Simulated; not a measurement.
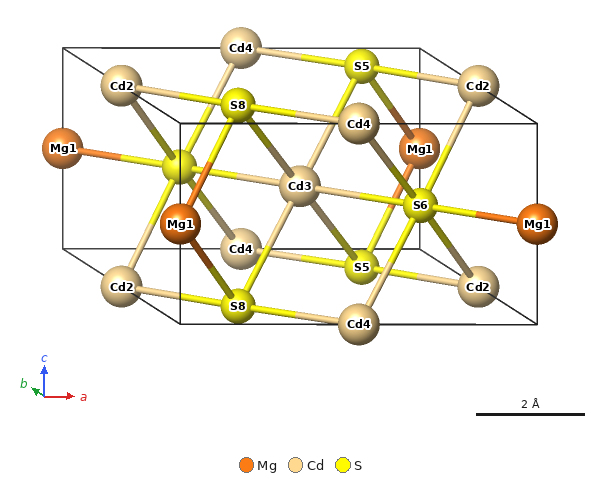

The structure as given in the input (ball-and-stick view of the cell of the calculation, seen slightly off an axis; atoms are numbered from 1 in the order of the input). An atom can appear more than once, as a periodic image. Near neighbours in the periodic cell (some may lie outside the picture): Mg has 6 S at 2.67 to 2.68 Å; Cd has 6 S at 2.72 to 2.77 Å; S has 4 Cd at 2.72 to 2.77 Å and 2 Mg at 2.67 Å; S has 5 Cd at 2.72 to 2.76 Å and 1 Mg at 2.68 Å.

Single-point calculation, with input and output: MgCd$_{3}$S$_{4}$

MgCd$_{3}$S$_{4}$ (Cmmm, 8 atoms in the cell), computed with DFT PBE, scalar-relativistic, plane waves, PAW.

The structure was made by a generator, so it may or may not be a known phase. The run did not end well. Figures and captions count atoms from 1; the log counts them from 0 in places.

Input file:
```yaml
crystal:
  lattice:
    - [3.8459411391, -5.4355383791, 0.0]
    - [3.8459411391, 5.4355383791, 0.0]
    - [0.0, 0.0, 3.8457979253]
  atoms:
    - { symbol: Mg, position: [0.0, 0.0, 0.5] }
    - { symbol: Cd, position: [0.0, 0.5, 0.0] }
    - { symbol: Cd, position: [0.5, 0.5, 0.5] }
    - { symbol: Cd, position: [0.5, 0.0, 0.0] }
    - { symbol: S, position: [0.7584493941, 0.7584493941, 0.0] }
    - { symbol: S, position: [0.7538494997, 0.2461505003, 0.5] }
    - { symbol: S, position: [0.2461505003, 0.7538494997, 0.5] }
    - { symbol: S, position: [0.2415506059, 0.2415506059, 0.0] }
basis:
  ecutwfc: 420
kpoints:
  mp_grid: { grid: [6, 6, 10] }
  band_path:
    path:
      - [[0.0, 0.0, 0.0], [-0.5, 0.5, 0.0], [-0.37515844, 0.62484156, 0.0]]
      - [[0.37515844, 0.37515844, 0.0], [0.0, 0.0, 0.0], [0.0, 0.0, 0.5], [0.37515844, 0.37515844, 0.5]]
      - [[-0.37515844, 0.62484156, 0.5], [-0.5, 0.5, 0.5], [-0.5, 0.5, 0.0]]
      - [[0.0, 0.0, 0.0], [0.0, 0.5, 0.0], [0.0, 0.5, 0.5], [0.0, 0.0, 0.5], [-0.5, 0.5, 0.5]]
    npoints: 14
hamiltonian:
  xc: pbe
scf:
  occupations: { method: gaussian, width: 0.01 }
  n_extra_bands: 20
output:
  forces: true
  stress: true
  eigenvalues: true
  populations: true
  dos: { projected: true, de: 0.02, nscf_kmesh: { grid: [8, 8, 12] } }
  bader: true
  write_density: true
  write_potential: true
  elf: true
  volumetric_format: npy
```

Run as:
```bash
dft run input.yaml --threads 1 --pin off --max-ram 2560MiB --backend cpu --events-out ev --progress --plain --runs-dir out
```

Output:
```
scf.n_extra_bands = 20 over 47 filled bands (N_el = 94.0): the run solves 67 bands
Engine: dft, x86_64-unknown-linux-gnu
Pseudopotentials: kind: paw
Pseudopotential: Mg, paw, valence charge 10, recommended cutoff 420 eV (normal), Mg.paw
Pseudopotential: Cd, paw, valence charge 20, recommended cutoff 420 eV (normal), Cd.paw
Pseudopotential: S, paw, valence charge 6, recommended cutoff 420 eV (normal), S.paw
Functional definition: PBE
  parameter kappa = 0.804
  parameter beta = 0.06672455060314922
  exchange = pbe_x(kappa = kappa, mu = beta*pi^2/3)
  correlation = pbe_c(beta = beta)
Crystal: 8 atoms, lattice volume = 160.791 Å³
Basis set: ecut = 420 eV, 3095 PW (Γ), exchange–correlation on 90×90×54 points (8 copies of the dense FFT grid, shifted against one another)
Bands: 67, of which v1, the nominal top of the filled ones, is band 47 counted from 1 (46 counted from 0)
Symmetry: 8 space group operations
Space group: Cmmm (ITA 65), of the structure as read, at distance tolerance 5.4e-5 Å
k-points: 78 of 360
Non-local potential: Mg, projectors of the file, l = 0: 3, l = 1: 2, l = 2: 1
Non-local potential: Cd, projectors of the file, l = 0: 3, l = 1: 2, l = 2: 2, l = 3: 1
Non-local potential: S, projectors of the file, l = 0: 2, l = 1: 2, l = 2: 2
PAW form: soft (Blöchl's): semilocal exchange-correlation on the pseudo side does not see the compensation charge
PAW one-centre angular grid: Mg, 110 points (default); XC on 64 Gauss nodes
PAW one-centre angular grid: Cd, 590 points (default); XC on 64 Gauss nodes
PAW one-centre angular grid: S, 110 points (default); XC on 64 Gauss nodes
Initial density: superposition of atomic densities (neutral atoms: chi_scale 0, normalization atom), corrected by the library's trained network
Initial wavefunctions: pseudopotential atomic-orbital guess
Functional: x = pbe(κ = 0.804, μ = 0.2195149727645171), c = pbe(β = 0.06672455060314922)
SCF iter   1: F=—  HF=-30301.296315 eV  |F-HF|=—  |Δ(HF+E_count)|=         —  Δρ=8.13e-4  dr2=1.83e-3  ethr=1.77e-3  ⟨swp⟩=6.0  Hψ=20582  notcnv=0  defer=257
preconditioner: auto → Resta (q_TF=auto, 2.495 Å⁻¹)  ε∞=4.0  [insulator: Δε(μ)=0.281 eV  Ē_g=13.267 eV  σ=0.010 eV  W_gap=1.00  n_scr=36 (ndim 8)  ℏωp=23.1 eV  f_vac=0.001  D(μ)=0.00/eV (n_scr^D=0)  ε∞_Penn≈4.0]
SCF iter   2: F=—  HF=-30301.297472 eV  |F-HF|=—  |Δ(HF+E_count)|=   1.16e-3  Δρ=4.02e-4  dr2=4.82e-4  ethr=1.95e-6  ⟨swp⟩=2.2  Hψ=8853  notcnv=0  defer=1159
SCF iter   3: F=—  HF=-30301.297559 eV  |F-HF|=—  |Δ(HF+E_count)|=   8.68e-5  Δρ=1.43e-4  dr2=5.96e-5  ethr=5.12e-7  ⟨swp⟩=2.0  Hψ=5986  notcnv=0  defer=1159
SCF iter   4: F=—  HF=-30301.297791 eV  |F-HF|=—  |Δ(HF+E_count)|=   2.32e-4  Δρ=3.36e-5  dr2=1.46e-6  ethr=6.35e-8  ⟨swp⟩=2.1  Hψ=6257  notcnv=0  defer=1159
SCF iter   5: F=—  HF=-30301.297792 eV  |F-HF|=—  |Δ(HF+E_count)|=   1.54e-6  Δρ=1.26e-5  dr2=2.29e-7  ethr=1.56e-9  ⟨swp⟩=2.0  Hψ=7698  notcnv=0  defer=1159
SCF iter   6: F=-30301.297793 eV  HF=-30301.297793 eV  |F-HF|=8.31e-9  |Δ(HF+E_count)|=   1.75e-7  Δρ=3.41e-6  dr2=1.77e-8  ethr=1.06e-10  ⟨swp⟩=15.7  Hψ=37890  notcnv=0
SCF 1 converged in 6 iterations: F = -30301.297793 eV  dr2 = 1.77e-8
  greatest PAW one-centre occupation: 1.000 electrons in one spin orbital (limit 2), on the Cd atom at site 3 (counted from 0), in its partial waves of l = 0
```

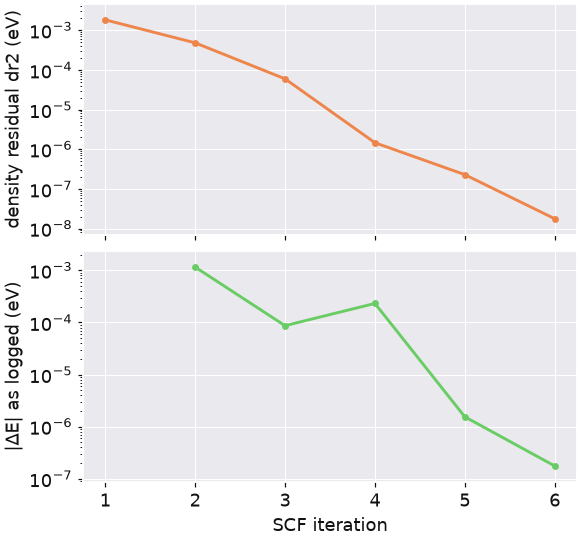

Convergence of the self-consistent field: density residual dr2 and size of the energy change against the SCF iteration. The run ended after 6 iterations.

```
NSCF: frozen V_eff on 158 k-points
NSCF: frozen V_eff on 147 k-points
```

Outcome:

```csv
quantity,value
outcome,stopped at the time limit
space group (tolerance 0.01 Å),Cmmm (65)
hardware,"1 thread of AMD EPYC (Zen 3), 189 GiB of memory available, shared host"
wall time,4.9 min
peak memory,1.2 GiB
```

Diagnosis:

The run was cut off by its time limit, so the output is incomplete.
